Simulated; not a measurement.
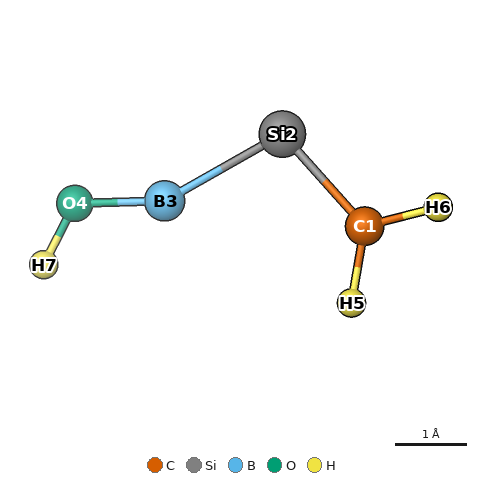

Orthographic view. Distant atoms are faded towards the background colour. Computed geometry: PBE-D4/def2-SVP optimisation. No frequency run is at hand to confirm it as a minimum.

Write a Z-matrix (Å, degrees) in the order of the atom numbers, with these reference atoms: 2 to 1; 3 to 2, 1; 4 to 3, 2, 1; 5 to 1, 2, 3; 6 to 1, 5, 2; 7 to 4, 3, 2.

```
C  
Si   1   1.775
B    2   1.958   1   104.1
O    3   1.314   2   152.8   1  -179.6
H    1   1.100   2   127.3   3    -0.1
H    1   1.106   5   113.7   2   180.0
H    4   0.975   3   119.0   2   179.7
```

Run time: the calculation behind this (7 atoms in its input) needed 9 s (wall time) on 2 threads of AMD EPYC 9R45. The host was shared with other jobs. The program was a development build.
